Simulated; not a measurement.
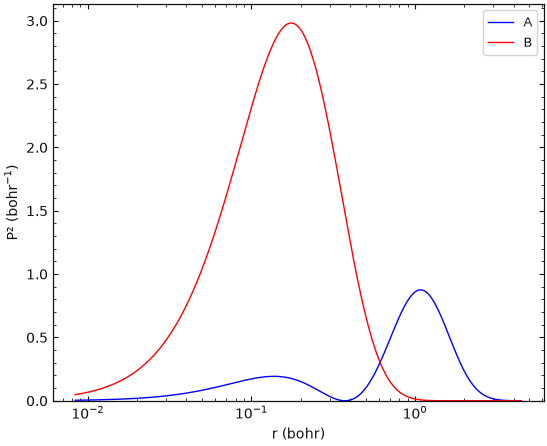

The C³⁺ ion; electrons: [He] 2s1 (high spin). The calculation used the in-house radial solver at this level: non-relativistic Kohn-Sham, LDA (Slater exchange, Perdew-Wang correlation), spin-polarised, spherical densities, point nucleus.

The plot shows the radial probability densities P² of 2s up and 1s up.

Question: Which curve belongs to which orbital?

Answer: A is 2s up; B is 1s up. 1s up: outer maximum at 0.175 bohr, ⟨r⟩ = 0.271 bohr, 0 nodes, eigenvalue −329.3 eV; 2s up: outer maximum at 1.08 bohr, ⟨r⟩ = 1.28 bohr, 1 node, eigenvalue −57.3 eV.

Time and hardware: the run behind this took 1.2 s of wall time on one thread (processor not recorded).
